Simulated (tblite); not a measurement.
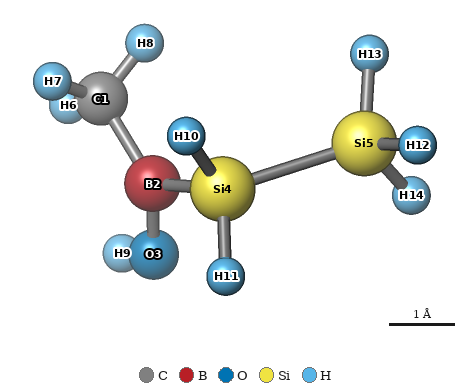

**Figure 1.** The structure as given in the input (ball-and-stick view, seen at a tilt; atoms are numbered from 1 in the order of the input). Bond lengths as drawn: B–C 1.59 Å, B–O 1.34 Å, B–Si 1.97 Å, C–H 1.09 Å, H–O 0.96 Å, H–Si 1.46 to 1.48 Å and Si–Si 2.32 Å.

**Run report: CH9BOSi2, nudged elastic band**

CH9BOSi2, SMILES CB(O)[SiH2][SiH3], computed with GFN2-xTB climbing-image nudged elastic band, gas phase (tblite 0.8.0).

### Input
```
{"job": {"xc": "GFN2-xTB", "basis": "xTB", "kind": "neb"}, "charge": 0, "multiplicity": 1}
C     -1.818958     0.354178     1.110854
B     -1.132491     0.009274    -0.285827
O     -1.615215     0.493063    -1.437049
Si     0.510908    -1.066860    -0.425299
Si     2.443902     0.208481    -0.272469
H     -2.691621     1.003981     1.024362
H     -2.137459    -0.552377     1.624112
H     -1.111756     0.844215     1.779548
H     -2.396472     1.051488    -1.404149
H      0.600263    -2.110863     0.618820
H      0.591521    -1.851706    -1.671535
H      3.683607    -0.567326    -0.345422
H      2.524768     0.959034     0.987993
H      2.548324     1.224945    -1.326106
```

The first line tells a small driver script what to run in tblite; the rest is the geometry in Å.

Machine: 1 CPU thread, shared host.

Command:
```bash
OMP_NUM_THREADS=1 python <driver script> task.json out
```

### What the program printed
```
image   E - E0 / eV
  0       0.0000
  1       0.0686
  2       0.6072
  3       0.1557
  4       0.0776
  5       0.0782
  6       0.0742
```

### Summary

```tsv
quantity	value
outcome	converged
forward barrier	0.607 eV
wall time	4.9 s
peak memory	0.19 GiB
```

Hardware: one thread of Arm Neoverse V1. The machine was shared with other jobs.
